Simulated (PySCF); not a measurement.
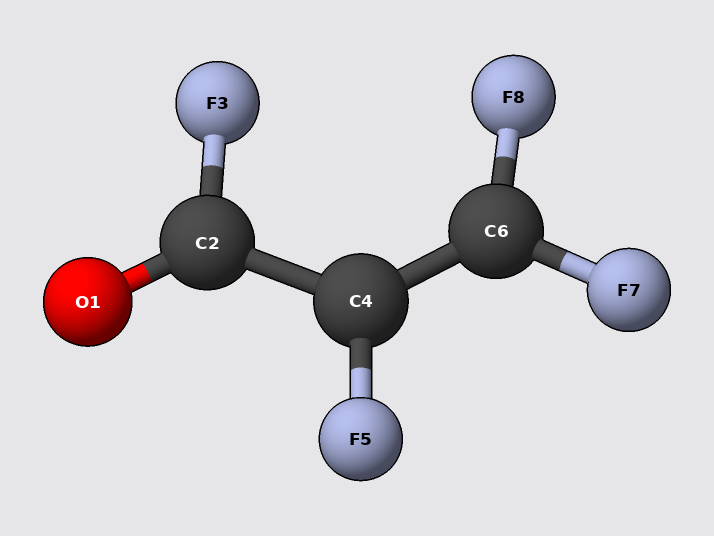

The computed structure is the end point of a GFN2-xTB optimisation. No frequency run is at hand to confirm it as a minimum. Level of theory: B3LYP/pcJ-1 indirect spin-spin coupling, non-relativistic, gas phase (PySCF 2.14.0). Isotopes: 13C, 19F, 17O.

Give the spin–spin coupling constants of these pairs, with the number of bonds between them: O1/C2, C2/F3, C2/C4, C4/F5, C4/C6, C6/F8, O1/F3, O1/C4, C2/F5, C4/F8, F5/C6, F7/F8, O1/F5, F5/F7.

```json
{"pair": "O1, C2", "bonds apart": "1", "J (Hz)": "18.8"}
{"pair": "C2, F3", "bonds apart": "1", "J (Hz)": "−400.6"}
{"pair": "C2, C4", "bonds apart": "1", "J (Hz)": "120.3"}
{"pair": "C4, F5", "bonds apart": "1", "J (Hz)": "−311.3"}
{"pair": "C4, C6", "bonds apart": "1", "J (Hz)": "155.4"}
{"pair": "C6, F8", "bonds apart": "1", "J (Hz)": "−396.9"}
{"pair": "O1, F3", "bonds apart": "2", "J (Hz)": "63.5"}
{"pair": "O1, C4", "bonds apart": "2", "J (Hz)": "−0.9"}
{"pair": "C2, F5", "bonds apart": "2", "J (Hz)": "30.2"}
{"pair": "C4, F8", "bonds apart": "2", "J (Hz)": "39.8"}
{"pair": "F5, C6", "bonds apart": "2", "J (Hz)": "42.2"}
{"pair": "F7, F8", "bonds apart": "2", "J (Hz)": "−114.3"}
{"pair": "O1, F5", "bonds apart": "3", "J (Hz)": "2.1"}
{"pair": "F5, F7", "bonds apart": "3", "J (Hz)": "72.0"}
```

Density functionals are unreliable for couplings to fluorine, so those rows may be far off.

Timing: the B3LYP/pcJ-1 indirect spin-spin coupling run behind this (8 atoms in its input) took 85 s on one thread (processor not recorded).
